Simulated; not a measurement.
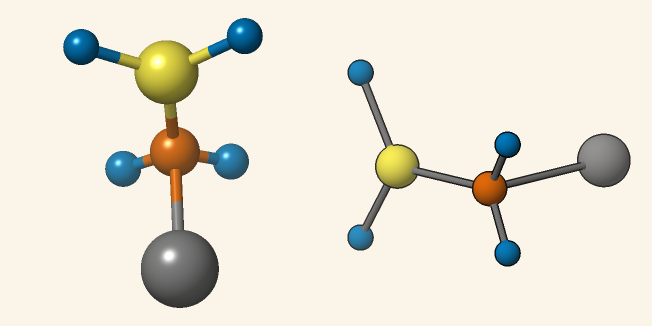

Two views of one molecule. Colours: sodium grey, carbon orange, aluminium yellow, hydrogen blue.

The geometry was computed by an optimisation with PBE0-D4/def2-TZVP. No frequency run is at hand to confirm it as a minimum.

What is the molecular formula?

Answer. CH4AlNa, 7 atoms: 1 carbon, 4 hydrogen, 1 aluminium and 1 sodium.

How many bonds of each kind are drawn?

Answer. 2 C–H, 2 Al–H, 1 C–Na, 1 C–Al. Sticks follow a distance rule.

Give the symmetry (Schoenflies symbol).

Answer. Cs.

How many sets of symmetry-equivalent atoms are there?

Answer. 5: 1 Na, 1 C, 1 Al, 2 H, 2 H.

More results for the same structure follow; atom numbers are the same in all pictures, views and colours differ.

### Electronic properties

No frequency run is at hand to confirm it as a minimum. Level of theory: RKS B3LYP-D4/def2-TZVPP.

Give the dispersion correction at this level.

Answer. −17.9 kJ/mol.

### Charges

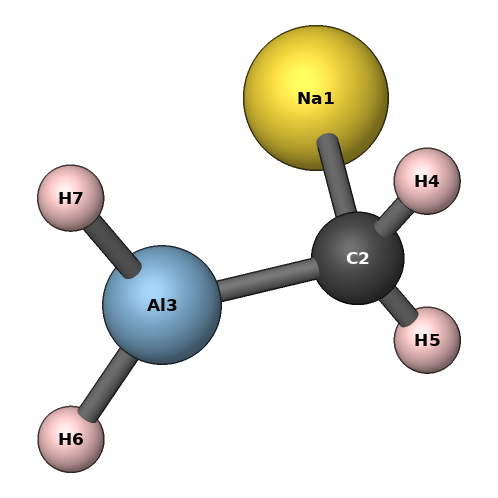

The questions are on Mulliken charges. No frequency run is at hand to confirm it as a minimum. Method: RKS PBE0-D4/def2-TZVP.

Give the Mulliken charges atom by atom.

```tsv
atom	value (e)
Na1	0.60
C2	−0.88
Al3	0.28
H4	0.14
H5	0.14
H6	−0.14
H7	−0.14
```

### Dipole moment

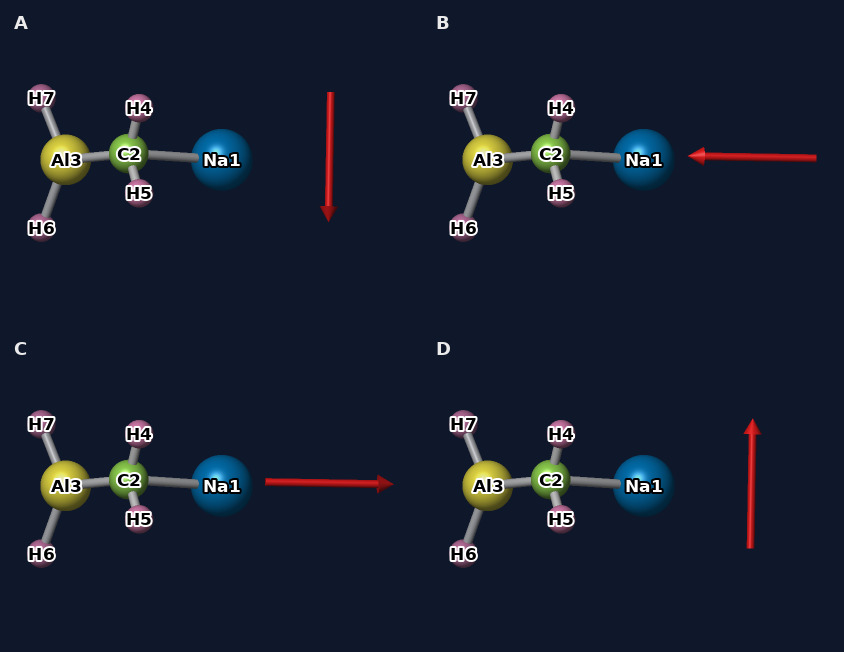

The same molecule four times, each with an arrow. No frequency run is at hand to confirm it as a minimum. Properties computed with RKS PBE0-D4/def2-TZVP.

Which arrow points along the dipole moment, from the negative to the positive end?

Answer. C. The dipole moment is 7.60 D; it points from the side of H6, H7 to the side of Na1 (the outermost atoms at the two ends).

Mulliken values depend strongly on the basis set and can even reverse the polarity of a bond.

Wall time of the runs with 7 atoms in the input: B3LYP-D4/def2-TZVPP, 2.3 s; PBE0-D4/def2-TZVP, 11 s. They ran on 2 threads of Intel Xeon Platinum 8488C. Launch command: `dft run in.yaml --threads 2 --pin off --events-out ev --progress --plain --max-ram 4352MiB`. The times give a sense of scale, and aren't a controlled comparison. The hosts were shared, and the program was a development build.
